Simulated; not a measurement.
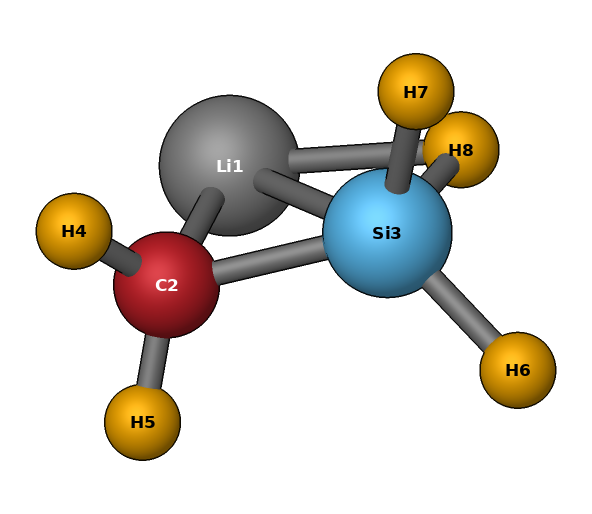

The questions are on Mulliken charges. The computed structure is the end point of a PBE0-D4/def2-TZVP optimisation. No frequency run is at hand to confirm it as a minimum. Level of theory: RKS PBE0-D4/def2-TZVP.

Give the Mulliken charges atom by atom.

```tsv
atom	value (e)
Li1	0.74
C2	−0.91
Si3	0.12
H4	0.14
H5	0.14
H6	−0.04
H7	−0.04
H8	−0.16
```

Mulliken values depend strongly on the basis set and can even reverse the polarity of a bond.

Run time: the PBE0-D4/def2-TZVP run behind this (8 atoms in its input) needed 49 s of wall time on 2 threads of AMD EPYC 7571. The host was shared with other jobs. The program was a development build.
